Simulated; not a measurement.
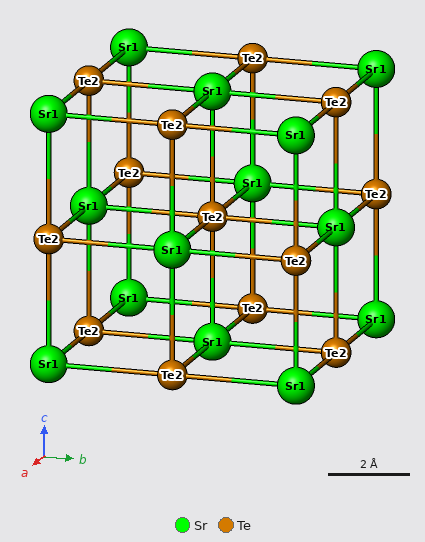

Figure 1. The structure as given in the input (ball-and-stick view of the cell 4 times as large as that of the calculation, set on its symmetry axes, seen slightly off an axis; atoms are numbered from 1 in the order of the input). An atom can appear more than once, as a periodic image. Near neighbours in the periodic cell (some may lie outside the picture): Sr has 6 Te at 3.23 Å; Te has 6 Sr at 3.23 Å.

# Run report: SrTe, single-point calculation

The run: single-point calculation of SrTe (2 atoms in the cell). Method and program: DFT LDA, scalar-relativistic, plane waves, PAW, no spin polarisation.

It belongs to a series of runs on one base structure; here: volume × 0.966 of the coarse rest volume. Figures and captions count atoms from 1; the log counts them from 0 in places.

### Input file
```yaml
crystal:
  lattice:
    - [0.0, 3.2282, 3.2282]
    - [3.2282, 0.0, 3.2282]
    - [3.2282, 3.2282, 0.0]
  atoms:
    - { symbol: Sr, position: [0.0, 0.0, 0.0] }
    - { symbol: Te, position: [0.5, 0.5, 0.5] }
basis:
  ecutwfc: 420
kpoints:
  mp_grid: { grid: [8, 8, 8] }
hamiltonian:
  xc: lda
scf:
  occupations: { method: gaussian, width: 0.02 }
output:
  forces: true
  stress: true
  eigenvalues: true
```

Hardware: 1 thread of Arm Neoverse N1, 54 GiB of memory available, shared host.

Run as:
```bash
dft run input.yaml --threads 1 --pin off --max-ram 1228MiB --backend cpu --events-out ev --progress --plain --runs-dir out
```

### The program's output
```
Engine: dft, aarch64-unknown-linux-gnu
Pseudopotentials: kind: paw
Pseudopotential: Sr, paw, valence charge 10, recommended cutoff 420 eV (normal), Sr.paw
Pseudopotential: Te, paw, valence charge 16, recommended cutoff 420 eV (normal), Te.paw
Functional definition: SPW92
  exchange = slater_x
  correlation = pw_c
Crystal: 2 atoms, lattice volume = 67.284 Å³
Basis set: ecut = 420 eV, 1363 PW (Γ)
Bands: 17, of which v1, the nominal top of the filled ones, is band 13 counted from 1 (12 counted from 0)
Symmetry: 48 space group operations
Space group: Fm-3m (ITA 225), of the structure as read, at distance tolerance 4.1e-5 Å
k-points: 29 of 512
Non-local potential: Sr, projectors of the file, l = 0: 3, l = 1: 2, l = 2: 2
Non-local potential: Te, projectors of the file, l = 0: 2, l = 1: 2, l = 2: 2, l = 3: 2
PAW form: soft (Blöchl's): semilocal exchange-correlation on the pseudo side does not see the compensation charge
PAW frozen core: Sr, regenerated for the run's functional, and the local potential with it (the file was generated under x = pbe(κ = 0.804, μ = 0.2195149727645171), c = pbe(β = 0.06672455060314922))
PAW frozen core: Te, regenerated for the run's functional, and the local potential with it (the file was generated under x = pbe(κ = 0.804, μ = 0.2195149727645171), c = pbe(β = 0.06672455060314922))
PAW one-centre angular grid: Sr, 110 points (default); XC on 64 Gauss nodes
PAW one-centre angular grid: Te, 590 points (default); XC on 64 Gauss nodes
Initial density: superposition of atomic densities (neutral atoms: chi_scale 0, normalization atom), corrected by the library's trained network
Initial wavefunctions: pseudopotential atomic-orbital guess
Functional: x = slater, c = lda
SCF iter   1: F=—  HF=-10275.076416 eV  |F-HF|=—  |Δ(HF+E_count)|=         —  Δρ=4.32e-3  dr2=4.50e-3  ethr=1.77e-3  ⟨swp⟩=9.1  Hψ=3252  notcnv=0
preconditioner: auto → none  [insulator: Δε(μ)=1.333 eV  Ē_g=13.618 eV  σ=0.020 eV  W_gap=1.00  n_scr=14 (ndim 8)  ℏωp=16.9 eV  f_vac=0.000  D(μ)=0.00/eV (n_scr^D=0)  ε∞_Penn≈2.5]
SCF iter   2: F=—  HF=-10275.076197 eV  |F-HF|=—  |Δ(HF+E_count)|=   2.19e-4  Δρ=2.00e-3  dr2=9.48e-4  ethr=1.73e-5  ⟨swp⟩=2.8  Hψ=1200  notcnv=0
SCF iter   3: F=—  HF=-10275.076188 eV  |F-HF|=—  |Δ(HF+E_count)|=   8.77e-6  Δρ=2.15e-4  dr2=2.94e-5  ethr=3.65e-6  ⟨swp⟩=1.3  Hψ=587  notcnv=0
SCF iter   4: F=—  HF=-10275.076184 eV  |F-HF|=—  |Δ(HF+E_count)|=   4.72e-6  Δρ=3.76e-5  dr2=1.40e-6  ethr=1.13e-7  ⟨swp⟩=2.4  Hψ=730  notcnv=0
iter 5 did not close the SCF: its close was put off for the readings that it lacked (scf_convergence_deferred on its scf_iter line)
SCF iter   5: F=-10275.076183 eV  HF=-10275.076183 eV  |F-HF|=8.66e-8  |Δ(HF+E_count)|=   4.42e-7  Δρ=1.01e-5  dr2=9.85e-8  ethr=5.37e-9  ⟨swp⟩=2.0  Hψ=870  notcnv=0
SCF iter   6: F=-10275.076183 eV  HF=-10275.076183 eV  |F-HF|=4.49e-9  |Δ(HF+E_count)|=   3.24e-8  Δρ=3.06e-6  dr2=5.96e-9  ethr=3.79e-10  ⟨swp⟩=3.7  Hψ=2268  notcnv=0
SCF 1 converged in 6 iterations: F = -10275.076183 eV  dr2 = 5.96e-9
  greatest PAW one-centre occupation: 0.999 electrons in one spin orbital (limit 2), on the Te atom at site 1 (counted from 0), in its partial waves of l = 2
```

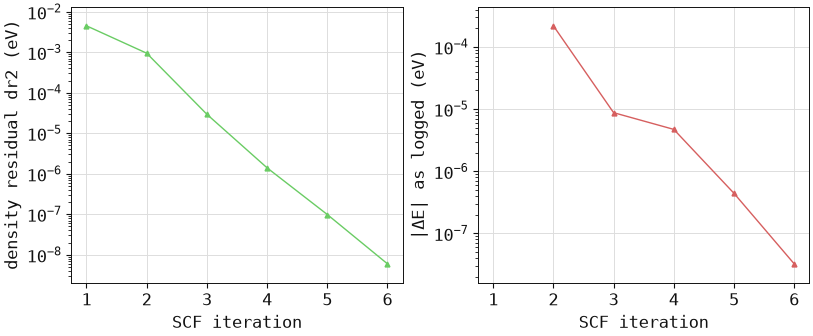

Figure 2. Convergence of the self-consistent field: density residual dr2 and size of the energy change against the SCF iteration. The residual falls at every step.

```
SCF converged after 6 iterations
Free energy (F): -10275.076183 eV
Harris-Foulkes:  -10275.076183 eV  (|F-HF|=4.49e-9)
Internal energy: -10275.076183 eV  (E = F + TS)
E sigma→0 (E₀):  -10275.076183 eV
Fermi energy:    8.196487 eV
--- Per-component energies (eV) ---
  E_band       = -352.363316
  E_kinetic    = 429.837584
  E_local      = -1999.699120  (includes V_loc(G=0)·N_el)
  E_nonlocal   = -98.032117
  E_hartree    = 1005.761558
  E_xc         = -296.985360
  E_vxc        = -268.735354  (∫ρ·V_xc dr)
  E_paw        = -7107.912056  (= ΣΔE_a)
  E_vpaw       = -427.259332  (= ΣTr[D̂ρ^β])
  E_aug_tail   = -0.000217  (compensation charges beyond the density's cutoff)
  E_ewald      = -2209.019251
  E_core_change = 0.972797  (= ΣΔE_core)
  E_smearing   = -0.000000  (= −TS)
  E_closure    = 0.000000  (closes the sum)
  Σ components = -10275.076183   (vs F -10275.076183, Δ=0.00e0)
--- Forces (eV/Å), atoms counted from 1 ---
  atom   1  Sr    -0.00000000     0.00000000     0.00000000
  atom   2  Te     0.00000000    -0.00000000     0.00000000
  max |Σ_I F_I| component: 2.47e-29 eV/Å
--- Stress (GPa, compression-positive) ---
        1.351448       0.000000      -0.000000
        0.000000       1.351448      -0.000000
        0.000000       0.000000       1.351448
  P = ⅓ Tr σ = 1.3514 GPa (13.514 kbar)
--- Band table (eV; the first three rows and the last of 29) ---
  k-point 0: bands = ["-27.6669", "-27.6669", "-27.6520", "-27.6520", "-27.6520", "-26.7963", "-8.8442", "-8.8442", "-8.8442", "-2.8595", "7.5237", "7.5237", "7.5237", "10.5806", "10.6025", "10.6025", "10.6025"]
  k-point 1: bands = ["-27.6669", "-27.6669", "-27.6519", "-27.6519", "-27.6519", "-26.7952", "-8.8770", "-8.8450", "-8.8450", "-2.7466", "6.7578", "7.2426", "7.2426", "10.5644", "10.8358", "10.8358", "11.4954"]
  k-point 2: bands = ["-27.6669", "-27.6669", "-27.6518", "-27.6517", "-27.6517", "-26.7924", "-8.9536", "-8.8471", "-8.8471", "-2.4611", "5.5540", "6.7307", "6.7307", "10.6390", "11.4201", "11.4201", "13.0052"]
  k-point 28: bands = ["-27.6726", "-27.6667", "-27.6516", "-27.6516", "-27.6510", "-26.7797", "-8.9394", "-8.9394", "-8.9141", "-2.1764", "5.7738", "5.7738", "5.7748", "11.3587", "11.3587", "12.1186", "13.5202"]
```

### Results in brief

- outcome: converged
- space group (tolerance 0.01 Å): Fm-3m (225)
- electrons treated: 26
- free energy: −10275.0762 eV
- Fermi energy: 8.196 eV
- gap on the k-point mesh: 1.35 eV
- pressure: 1.35 GPa
- largest force (length of the vector): under 0.001 eV/Å
- wall time: 3.8 s
- peak memory: 0.31 GiB
